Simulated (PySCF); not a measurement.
**Geometry relaxation, with input and output: CF3**

CF3, multiplicity 2, computed with PBE0-D3(BJ)/def2-SVP geometry optimisation, gas phase (PySCF 2.14.0).

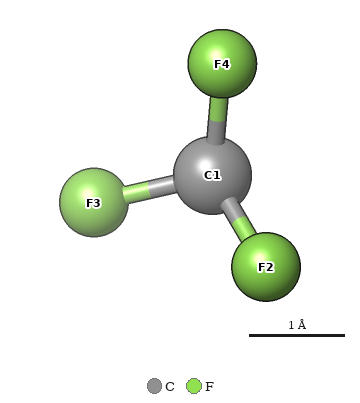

Fig. 1: The starting structure (ball-and-stick view, seen at a tilt; atoms are numbered from 1 in the order of the input).

Input
```
{"job": {"xc": "PBE0", "basis": "def2-SVP", "d3": "d3bj", "grid": 1, "kind": "geom"}, "charge": 0, "multiplicity": 2}
C     -1.438591    -0.298048     0.355769
F     -2.521077     0.422721     0.582831
F     -0.837953    -0.660177     1.474196
F     -1.682804    -1.327358    -0.433883
```

The first line tells a small driver script what to run in PySCF; the rest is the geometry in Å.

Machine: 1 CPU thread, shared host.

Run as:
```bash
OMP_NUM_THREADS=1 python <driver script> task.json out
```

The program's output
```
step   0  E = -336.98252539  max force = 0.009506
step   1  E = -336.98205840  max force = 0.013353
step   2  E = -336.98301958  max force = 0.002923
step   3  E = -336.98306104  max force = 0.000298
step   4  E = -336.98306801  max force = 0.000253
optimisation converged
```

Trajectory as extended XYZ (Å, eV, eV/Å), 5 frames, from step=0 to step=4
```
4
Properties=species:S:1:pos:R:3:forces:R:3 step=0 energy=-9169.76158
C    -1.4386   -0.2980    0.3558    0.0263   0.0418  -0.0311
F    -2.5211    0.4227    0.5828    0.4075  -0.4883  -0.0208
F    -0.8379   -0.6602    1.4742   -0.4193   0.0670  -0.4369
F    -1.6828   -1.3274   -0.4339   -0.0145   0.3795   0.4888
4
Properties=species:S:1:pos:R:3:forces:R:3 step=1 energy=-9169.74887
C    -1.4129   -0.2743    0.3354   -0.6867  -0.6261   0.5172
F    -2.5134    0.3916    0.5839    0.0225   0.4486  -0.1752
F    -0.8653   -0.6589    1.4623    0.4279   0.1772   0.0599
F    -1.6887   -1.3213   -0.4027    0.2363   0.0003  -0.4019
4
Properties=species:S:1:pos:R:3:forces:R:3 step=2 energy=-9169.77503
C    -1.4282   -0.2885    0.3472   -0.1503  -0.1304   0.1077
F    -2.5160    0.4049    0.5793    0.0335   0.0627  -0.0461
F    -0.8532   -0.6547    1.4671    0.0657   0.0480  -0.0123
F    -1.6830   -1.3245   -0.4147    0.0512   0.0196  -0.0493
4
Properties=species:S:1:pos:R:3:forces:R:3 step=3 energy=-9169.77616
C    -1.4324   -0.2927    0.3498    0.0122   0.0134  -0.0146
F    -2.5177    0.4065    0.5719   -0.0080  -0.0017  -0.0032
F    -0.8521   -0.6472    1.4701   -0.0023   0.0037   0.0096
F    -1.6783   -1.3294   -0.4128   -0.0019  -0.0153   0.0081
4
Properties=species:S:1:pos:R:3:forces:R:3 step=4 energy=-9169.77635
C    -1.4325   -0.2932    0.3492    0.0129   0.0111  -0.0123
F    -2.5195    0.4053    0.5655   -0.0041  -0.0064  -0.0041
F    -0.8535   -0.6405    1.4726   -0.0061   0.0048   0.0034
F    -1.6748   -1.3345   -0.4083   -0.0027  -0.0095   0.0130
```

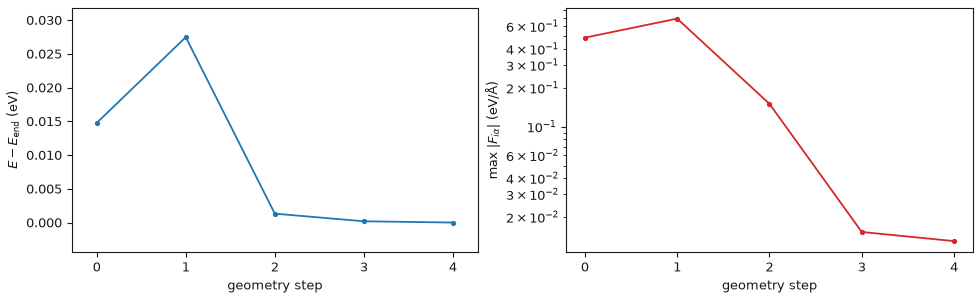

Fig. 2: Progress of the relaxation, step by step (steps are counted from 0).

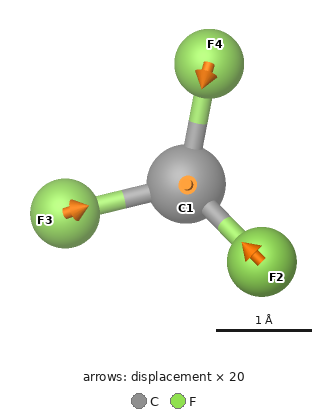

Fig. 3: The starting structure with the displacements as orange arrows, magnified 20 times (ball-and-stick view, seen at a tilt). The two geometries are laid on each other by the best rigid fit. The largest moves after the best rigid fit, 0.015 Å, are those of F2 and F4. Largest moves by element: F 0.015 Å, C 0.010 Å. Among the contacts that change: C1–F2 1.320 → 1.310 Å. The energy falls by 0.015 eV in 4 geometry steps. The largest force component goes from 0.49 to 0.013 eV/Å. (Atoms are counted from 1 in the order of the input.)

Summary

```csv
quantity,value
outcome,converged
total energy,−336.983068 hartree
⟨S²⟩,0.752
dipole moment,0.23 D
point group,C3v
wall time,5.1 s
peak memory,0.32 GiB
```

Hardware used: one thread of Arm Neoverse V1. The machine was shared with other jobs.
